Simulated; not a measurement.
## Run report: BH3S, single-point calculation

BH3S, SMILES [H][H].B=S, computed with B97M-V/cc-pVTZ, RKS.

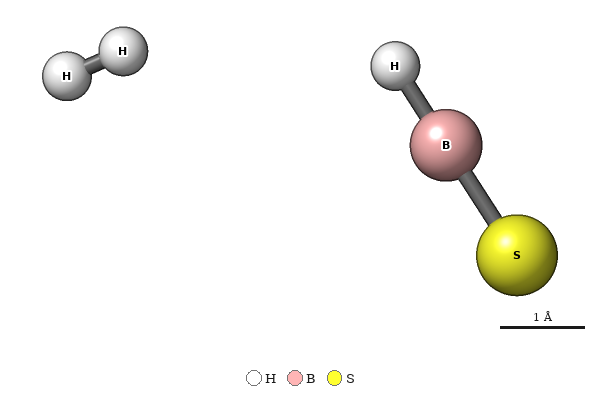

*The structure (ball-and-stick view, seen at an oblique angle).*

Bond lengths as drawn: B–H 1.14 Å, B–S 1.59 Å and H–H 0.78 Å.

Input file:
```yaml
crystal:
  periodic: [false, false, false]
  atoms:
    - symbol: H
      position_ang: [1.029330, -0.201110, -1.831560]
    - symbol: H
      position_ang: [0.542180, -0.271900, -2.432860]
    - symbol: B
      position_ang: [-0.899210, 0.156560, 2.505200]
    - symbol: S
      position_ang: [-1.394150, 1.529610, 3.141210]
    - symbol: H
      position_ang: [-0.543470, -0.832320, 2.051590]
basis:
  gaussian:
    orbitals: cc-pVTZ
magnetization:
  spin_polarized: false
hamiltonian:
  xc: {name: B97M-V}
```

Launched with:
```bash
dft run input.yaml --threads 1 --pin off --max-ram 2610MiB --events-out events.jsonl --progress --plain --runs-dir runs
```

Log:
```
Functional definition: B97M-V
  name "B97M-V"
  parameter cx00 = 1.000
  parameter cx01 = 1.308
  parameter cx02 = 1.901
  parameter cx10 = 0.416
  parameter cx11 = 3.070
  parameter css00 = 1.000
  parameter css02 = -1.855
  parameter css10 = -5.668
  parameter css32 = -20.497
  parameter css42 = -20.364
  parameter cos00 = 1.000
  parameter cos01 = 1.573
  parameter cos03 = -6.298
  parameter cos10 = 2.535
  parameter cos32 = -6.427
  parameter b = 6.0
  parameter c = 0.01
  gx(w, u) = cx00 + cx01*u + cx02*u^2 + (cx10 + cx11*u)*w
  gss(w, u) = css00 + css02*u^2 + css10*w + (css32*w^3 + css42*w^4)*u^2
  gos(w, u) = cos00 + cos01*u + cos03*u^3 + cos10*w + cos32*w^3*u^2
  exchange = spin_sum(e_x_unif_s*gx(b97_w, b97_u_x))
  correlation = spin_sum(e_c_pw_mod_same_spin*gss(b97_w, b97_u_same))
      + integral(e_c_pw_mod_opposite_spin*gos(b97_w_opposite, b97_u_opposite)) + vv10(b, c)
660 factors; their error is unknown
mean field evaluation 1: about -11556.3518 eV, gradient 2.4e1 eV
mean field evaluation 2: about -11553.9565 eV, gradient 3.5e1 eV
mean field evaluation 4: about -11558.2426 eV, gradient 1.6e0 eV
mean field evaluation 8: about -11558.2297 eV, gradient 6.6e-2 eV
mean field -11558.22972257 eV, -424.7571078550 hartree, gradient 4.1e-5 eV, S^2 0.000000; 0 other end points of the search recorded, 0 dependent functions left out
reference -11558.22978019 eV, -424.7571099725 hartree; 12, 12 occupied and 94, 94 virtual orbitals, 660 factors
Total energy: -11558.22978019 eV, -424.7571099725 hartree
```

Key numbers:

```csv
quantity,value
outcome,converged
total energy,−424.757110 hartree
basis functions,106
SCF solution under orbital rotations,stable
hardware,"1 thread of Intel Xeon @ 2.70GHz, 189 GiB of memory available, shared host"
wall time,3.6 s
peak memory,0.14 GiB
```
